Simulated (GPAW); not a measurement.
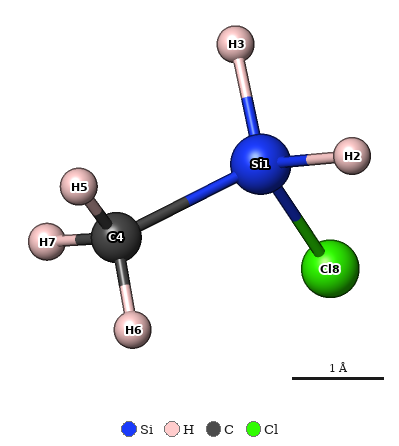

Fig. 1: The structure (ball-and-stick view, seen at an oblique angle; atoms are numbered from 1 in the order of the input). Bond lengths as drawn: Cl–Si 2.02 Å, C–H 1.09 Å, C–Si 1.90 Å and H–Si 1.46 Å.

## CH5ClSi: calculation of the molecule and its ions (part 1 of 2)

- system: CH5ClSi
- method: PBE/real-space grid, scalar-relativistic datasets (GPAW 26.7.0)

The geometry comes from this level: GFN2-xTB.

What the program printed:
```
__  _  _
 | _ |_)|_||  |
 |__||  | ||/\| - 26.7.0

units:  Angstrom and eV
cores:  1
OpenMP: False

Versions:
  Python: 3.12.14
  ASE:    3.29.0
  Numpy:  2.5.5
  Scipy:  1.18.1
  Libxc:  7.0.0

        _gpaw.cpython-312-x86_64-linux-gnu.so

Input parameters:
  mode=FD(),
  charge=0.0,
  h=0.18,
  maxiter=100,
  occupations=Occupations(name='fermi-dirac', width=0.0, fixmagmom=False),
  symmetry=Symmetry(point_group=False, time_reversal=False),
  xc=XC(name='PBE')

Diagonalizing LCAO Hamiltonian
Converting LCAO to fd mode
         .-----------------------------.
        /|                             |
       / |                             |
      /  |                             |
     /   |                             |
    /    |                             |
   /     |                             |
  /      |                             |
 *       |                             |
 |       |                             |
 |       |          HH                 |
 |       |       H C                   |
 |       |          Si  H              |
 |       |       ClH                   |
 |       |                             |
 |       .-----------------------------.
 |      /                             /
 |     /                             /
 |    /                             /
 |   /                             /
 |  /                             /
 | /                             /
 |/                             /
 *-----------------------------*

Atoms  # Å, Bohr magnetons
|   | symbol |        x |        y |        z |    initial magnetic moments |
|---|--------|----------|----------|----------|-----------------------------|
| 0 |     Si | 6.441460 | 6.145470 | 6.233710 | ( 0.0000,  0.0000,  0.0000) |
| 1 |      H | 6.426120 | 6.109370 | 7.694900 | ( 0.0000,  0.0000,  0.0000) |
| 2 |      H | 7.812250 | 6.091290 | 5.729700 | ( 0.0000,  0.0000,  0.0000) |
| 3 |      C | 5.545740 | 7.684810 | 5.586240 | ( 0.0000,  0.0000,  0.0000) |
| 4 |      H | 6.002450 | 8.592630 | 5.968330 | ( 0.0000,  0.0000,  0.0000) |
| 5 |      H | 4.500000 | 7.691390 | 5.883390 | ( 0.0000,  0.0000,  0.0000) |
| 6 |      H | 5.576430 | 7.734070 | 4.500000 | ( 0.0000,  0.0000,  0.0000) |
| 7 |     Cl | 5.475550 | 4.500000 | 5.568530 | ( 0.0000,  0.0000,  0.0000) |

Unit cell  # Å
| periodic |         x |         y |         z |   lengths |    angles |
|----------|-----------|-----------|-----------|-----------|-----------|
|       no | 12.312250 |  0.000000 |  0.000000 | 12.312250 | 90.000000 |
|       no |  0.000000 | 13.092630 |  0.000000 | 13.092630 | 90.000000 |
|       no |  0.000000 |  0.000000 | 12.194900 | 12.194900 | 90.000000 |

Number of symmetries: 1
Symmetry operations  # r_c * U_cc + t_c -> r_c
|   | kind |            matrix            |
|---|------|------------------------------|
| 0 |  E   |  1, 0, 0,  0, 1, 0,  0, 0, 1 |

BZ-sampling:
  Number of BZ points: 1
  Number of IBZ points: 1

  Monkhorst-Pack size: [1, 1, 1]
  Monkhorst-Pack shift: [0, 0, 0]

K-points  # in reciprocal-cell coordinates
|   |                                coordinates |     weight |
|---|--------------------------------------------|------------|
| 0 | (  0.00000000,   0.00000000,   0.00000000) | 1.00000000 |

Uniform wave function grid shape: (np.int64(67), np.int64(71), np.int64(67))
Spin-components: 1 (collinear spins)
Bands:           16
Projectors:      30
Spin-degeneracy: 2
Datatype:        float64

  Storage: CPU
  Wave functions: 40_796_032 bytes (40_796_032 per core)

Parallelization:
  kpt:    1
  domain: 1
  band:   1

Density:
  Valence electrons: 20.0
  Components: 1
  Grid points: [68 72 68]
  Charge: 0.0  # |e|

Potential:
  Grid points: [68 72 68]

species:
  Si:
    name:    Silicon
    Z:       14.0
    valence: 4
    core:    10
    charge:  0.0  # [|e|]
    file:    Si.PBE.gz
    compensation charges:
      type: gauss
      rc: 0.33  # [Å]
      lmax: 2
    cutoffs:
      filter: 1.86  # [Å]
      core: 2.06  # [Å]
    projectors
    | kind |    occ | energy [eV] | rcut [Å] |
    |------|--------|-------------|----------|
    |   3s |  2.000 |     -10.812 |    1.058 |
    |   3p |  2.000 |      -4.081 |    1.058 |
    |    s |        |      16.399 |    1.058 |
    |    p |        |      23.130 |    1.058 |
    |    d |        |       0.000 |    1.058 |

    Using partial waves for Si as LCAO basis

  H:
    name:    Hydrogen
    Z:       1.0
    valence: 1
    core:    0
    charge:  0.0  # [|e|]
    file:    H.PBE.gz
    compensation charges:
      type: gauss
      rc: 0.15  # [Å]
      lmax: 2
    cutoffs:
      filter: 0.85  # [Å]
      core: 0.53  # [Å]
    projectors
    | kind |    occ | energy [eV] | rcut [Å] |
    |------|--------|-------------|----------|
    |   1s |  1.000 |      -6.494 |    0.476 |
    |    s |        |      20.717 |    0.476 |
    |    p |        |       0.000 |    0.476 |

    Using partial waves for H as LCAO basis

  C:
    name:    Carbon
    Z:       6.0
    valence: 4
    core:    2
    charge:  0.0  # [|e|]
    file:    C.PBE.gz
    compensation charges:
      type: gauss
      rc: 0.20  # [Å]
      lmax: 2
    cutoffs:
      filter: 1.14  # [Å]
      core: 1.14  # [Å]
    projectors
    | kind |    occ | energy [eV] | rcut [Å] |
    |------|--------|-------------|----------|
    |   2s |  2.000 |     -13.751 |    0.635 |
    |   2p |  2.000 |      -5.284 |    0.635 |
    |    s |        |      13.461 |    0.635 |
    |    p |        |      21.927 |    0.635 |
    |    d |        |       0.000 |    0.635 |

    Using partial waves for C as LCAO basis

  Cl:
    name:    Chlorine
    Z:       17.0
    valence: 7
    core:    10
    charge:  0.0  # [|e|]
    file:    Cl.PBE.gz
    compensation charges:
      type: gauss
      rc: 0.25  # [Å]
      lmax: 2
    cutoffs:
      filter: 1.40  # [Å]
      core: 1.49  # [Å]
    projectors
    | kind |    occ | energy [eV] | rcut [Å] |
    |------|--------|-------------|----------|
    |   3s |  2.000 |     -20.689 |    0.794 |
    |   3p |  5.000 |      -8.594 |    0.794 |
    |    s |        |       6.523 |    0.794 |
    |    p |        |      18.617 |    0.794 |
    |    d |        |       0.000 |    0.794 |

    Using partial waves for Cl as LCAO basis

Reference energy: -21531.372573  # eV

eigensolver:
  PPCG
  Converge bands: occupied
  niter=2

density mixing:
  MSR1-Mixer
  Pratt-step length: 0.05
  Maximum mixing coefficient: 0.75
  Old densities: 10
  SVD Regularization: 0.005
  Good broyden scale: 1.0
  Trust region scale: 1.0
  Backstep threshold: 4.0
  History deletion threshold: 6.0
  Fourier metric: weight=20.0, sigma=0.015

occupation numbers:
  # Zero width

FastPoissonSolver using
    Stencil: 6*3+1=19 point O(h^6) finite-difference Laplacian
    FFT axes: []
    FST axes: [np.int64(0), np.int64(2), np.int64(1)]

xc functional:
  name: PBE with 2 nearest neighbor stencil
interpolation: tri-quintic # 5. degree polynomial

Initialization done in: 3.043 s

convergence criteria:
- Maximum [total energy] change in last 3 cyles: 0.0005 eV / valence electron
- Maximum integral of absolute [dens]ity change: 0.0001 electrons / valence electron
- Maximum integral of absolute [eigenst]ate change: 4e-08 eV^2 / valence electron
maximum number of iterations: 100

SCF iterations
|iter     |     time |      energy | eigst |  dens |
|---------|----------|-------------|-------|-------|
|iter:   1| 00:00:04 |  -39.333892 | +1.14 |       |
|iter:   2| 00:00:06 |  -38.750006 | +0.01 | -0.64 |
|iter:   3| 00:00:08 |  -35.848076 | +0.56 | -0.68 |
|iter:   4| 00:00:09 |  -35.762932 | -0.09 | -1.27 |
|iter:   5| 00:00:11 |  -35.760816 | -1.14 | -1.66 |
|iter:   6| 00:00:12 |  -35.762597c| -1.90 | -2.16 |
|iter:   7| 00:00:14 |  -35.762873c| -2.79 | -2.56 |
|iter:   8| 00:00:15 |  -35.762925c| -3.60 | -3.07 |
|iter:   9| 00:00:17 |  -35.762929c| -4.30 | -3.73 |
|iter:  10| 00:00:19 |  -35.762930c| -5.04 | -4.02c|
|iter:  11| 00:00:20 |  -35.762930c| -5.64 | -4.51c|
|iter:  12| 00:00:22 |  -35.762930c| -6.33 | -4.82c|
|iter:  13| 00:00:24 |  -35.762930c| -7.01 | -5.44c|
|iter:  14| 00:00:25 |  -35.762930c| -7.41c| -5.67c|

Converged in 14 steps
SCF loop duration: 21.866 s (1.562 s/step)
Energy contributions relative to reference atoms: (reference = -21531.372573)

Energy contributions:
  Kinetic:          41.392147
  Coulomb:         -44.240555
  Zero:              0.187860
  External:          0.000000
  Xc:              -33.102381
  Entropy:           0.000000
  Spinorbit:         0.000000
  ----------------------------
  Free energy:     -35.762930
  Extrapolated:    -35.762930

dipole moment: (0.044870, 0.326501, 0.028280)  # |e|*Ang

Fermi level: -4.031
Eigenvalues  # (at kpt = [0.000, 0.000, 0.000])
| band index |      eig [eV] | occ [0-2] |
|------------|---------------|-----------|
|          0 |       -20.777 |     2.000 |
|        ... |               |           |
|          2 |       -13.012 |     2.000 |
|          3 |       -10.342 |     2.000 |
|          4 |       -10.293 |     2.000 |
|          5 |        -9.301 |     2.000 |
|          6 |        -8.980 |     2.000 |
|          7 |        -8.809 |     2.000 |
|          8 |        -7.511 |     2.000 |
|          9 |        -7.411 |     2.000 |
|         10 |        -0.651 |     0.000 |
|         11 |        -0.517 |     0.000 |
|         12 |         0.021 |     0.000 |
|         13 |         0.439 |     0.000 |
|         14 |         0.589 |     0.000 |
|         15 |         0.808 |     0.000 |

Gap: 6.760 eV
Transition (v -> c):
  (s=0, k=0, n=9, [0.00, 0.00, 0.00]) -> (s=0, k=0, n=10, [0.00, 0.00, 0.00])
No difference between direct/indirect transitions
vacuum-level: 0.000  # V
neutral       -35.76293 eV
  __  _  _
 | _ |_)|_||  |
 |__||  | ||/\| - 26.7.0

units:  Angstrom and eV
cores:  1
OpenMP: False

Versions:
  Python: 3.12.14
  ASE:    3.29.0
  Numpy:  2.5.5
  Scipy:  1.18.1
  Libxc:  7.0.0

        _gpaw.cpython-312-x86_64-linux-gnu.so

Input parameters:
  mode=FD(),
  charge=1,
  h=0.18,
  maxiter=100,
  occupations=Occupations(name='fermi-dirac', width=0.0, fixmagmom=True),
  symmetry=Symmetry(point_group=False, time_reversal=False),
  xc=XC(name='PBE')
```

Timing: the GPAW run behind this (8 atoms in its input) took 1.8 min of wall time on one thread of Intel Xeon 6975P-C (Granite Rapids). The host was shared, so the time is rough.
